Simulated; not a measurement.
# Relaxation around Be on the In site in InP

Be on the In site in InP, a crystal with space group F4̄3m: charge state −1, in a supercell of 64 atoms. The atoms were relaxed with PBE.

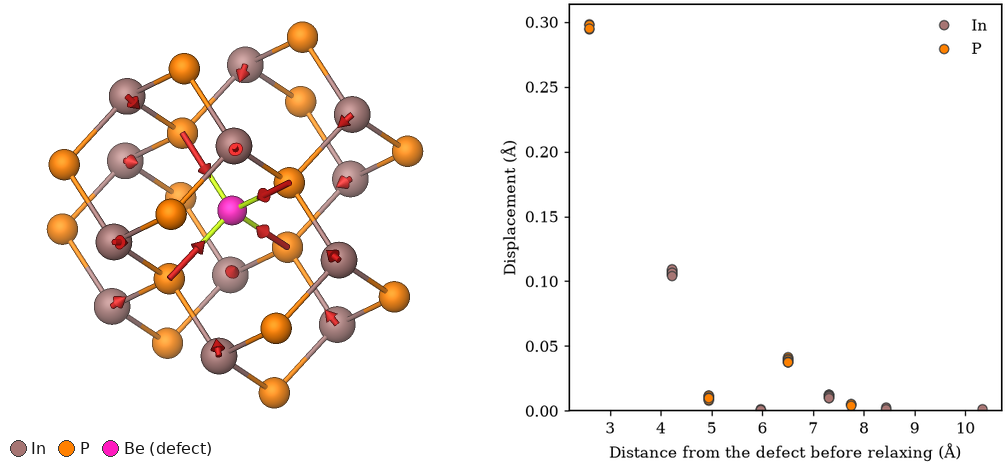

Left: the surroundings of the defect before relaxing, with arrows 5 times as long as the displacements. Right: how far each other atom moves.

The nearest neighbours of the Be atom are four P. Their distance from it shrinks from 2.58 to 2.28 Å on average. The largest displacement of another atom is 0.30 Å; beyond 6.0 Å, half the shortest distance between a defect and its periodic image, no atom moves by more than 0.05 Å.

Measured cost: 98 s on 4 threads of Arm Neoverse N1, shared host (relaxation of atoms, PBE, BeIn31P32, 64 atoms, charge -1, k-mesh 1×1×1, cutoff 420 eV).
